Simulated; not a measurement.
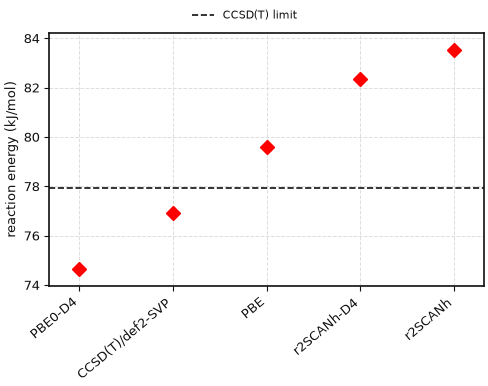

Electronic reaction energy of CH₄BrFSi (C[SiH](F)Br) + NH₃ (N) → CH₆BrNSi (C[SiH](N)Br) + HF (F) (SMILES in brackets) at several levels (functionals in def2-TZVPP unless a basis is named), isolated molecules at PBE0-D4 triple-zeta geometries, minima by their frequencies, no zero-point or thermal terms. The line is frozen-core CCSD(T) at the basis limit (MP2 extrapolated from triple and quadruple zeta, plus CCSD(T) less MP2 in a smaller set). No dispersion term is added to PBE and r2SCANh. The distance of CCSD(T)/def2-SVP to the limit includes basis error.

> Which level comes closest to the line (CCSD(T) limit), and which misses most?

Closest CCSD(T)/def2-SVP (76.9 kJ/mol), against 77.9 kJ/mol; farthest r2SCANh (83.5 kJ/mol).

> What do zero-point energy and temperature add?

Zero-point change −4.0 kJ/mol; at 298.15 K and 1 bar the CCSD(T) limit plus thermal terms gives an enthalpy of reaction of 75.0 and a free energy of 76.7 kJ/mol (harmonic PBE0-D4 modes, ideal gas).

Known limits of this run: no scalar relativity up to krypton; outer-core shells are correlated without core-valence functions, which makes the correlated values less sure.
